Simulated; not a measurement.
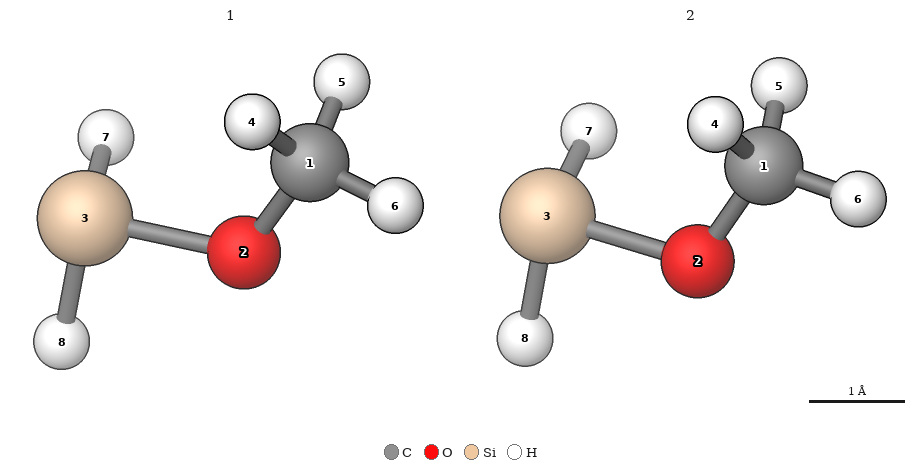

Two geometries of CH5OSi (charge −1), drawn at one scale. One is the start of a relaxation, the other its converged end. A ball-and-stick model, seen from a free direction.

All numbers below come from an electronic-structure code, RKS PBE0-D4/def2-TZVPD. (force threshold 0.005 eV/Å; at most 200 steps)

**Which of the two is the end point?**

Structure 1 is the relaxed one. H7 moves most after the best rigid fit: 0.26 Å. Largest moves by element: H 0.26 Å, O 0.19 Å, C 0.07 Å, Si 0.06 Å. Among the contacts that change: Si3–H8 1.497 → 1.542 Å, C1–O2 1.342 → 1.379 Å, Si3–H7 1.526 → 1.561 Å. Among the angles between lasting bonds that change: H7–Si3–H8 100.4° → 93.1°, C1–O2–Si3 113.7° → 117.1°. The energy falls by 0.096 eV in 10 accepted moves (11 points after the start). The largest force component goes from 1.3 to 0.0026 eV/Å. The line search rejected the trial step at point 10 of the run, counted from 0. The forces were under the threshold at step 8 (counted from 0), but the run went on from there. Cost: 39 s on 2 threads of Arm Neoverse V2, on a shared host.
